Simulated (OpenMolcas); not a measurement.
**How methods differ on SiHCl2OF (SMILES O[Si](F)(Cl)Cl)**

The species is SiHCl2OF (6 atoms), meant as a singlet with charge 0. SMILES: `O[Si](F)(Cl)Cl`. The coordinates come from a PBE0-D4/def2-TZVP relaxation. This is one conformer, not always the lowest.

```xyz
6

O    -0.5077    0.4537    1.1225
Si    0.2195    0.0134   -0.2474
F     1.5832   -0.7267    0.0444
Cl   -0.9213   -1.2729   -1.3196
Cl    0.6180    1.6839   -1.2945
H    -0.9496   -0.2155    1.6485
```

Quantity: the vertical energy of the triplet above the singlet, in eV. The values are calculated.

| level | kind | program | value (eV) | less CCSD(T)/def2-SVP | CPU time (all runs) |
| --- | --- | --- | --- | --- | --- |
| HF/def2-SVP | Hartree–Fock | OpenMolcas | 8.32 | -0.67 | 22 s |
| BLYP/def2-SVP | GGA | OpenMolcas | 7.44 | -1.55 | 67 s |
| PBE/def2-SVP | GGA | OpenMolcas | 7.53 | -1.46 | 61 s |
| revPBE/def2-SVP | GGA | OpenMolcas | 7.58 | -1.41 | 56 s |
| M06-L/def2-SVP | meta-GGA | OpenMolcas | 8.37 | -0.62 | 79 s |
| r2SCAN/def2-SVP | meta-GGA | OpenMolcas | 8.10 | -0.89 | 68 s |
| M06-2X/def2-SVP | hybrid meta-GGA | OpenMolcas | 8.90 | -0.09 | 86 s |
| CCSD(T)/def2-SVP, open shells restricted | coupled cluster or CI | OpenMolcas | 8.99 | 0.00 | 2.4 min |

Differences are taken from CCSD(T)/def2-SVP, open shells restricted for orientation; it has basis-set and higher-order errors of its own. The values span 7.44 to 8.99 eV. A triplet this far above the singlet is often a Rydberg-like or dissociative state; sets without diffuse functions put Rydberg states too high. Times are those of the runs behind each value, whatever else they computed, on shared processors: orders of magnitude only.

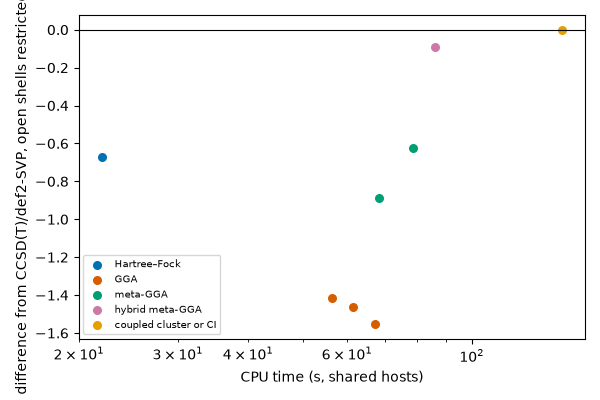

Difference from CCSD(T)/def2-SVP, open shells restricted against processor time, one point a level.

Hardware for the timed runs behind this: one thread of Intel Xeon 6975P-C (Granite Rapids). The hosts were shared with other jobs.
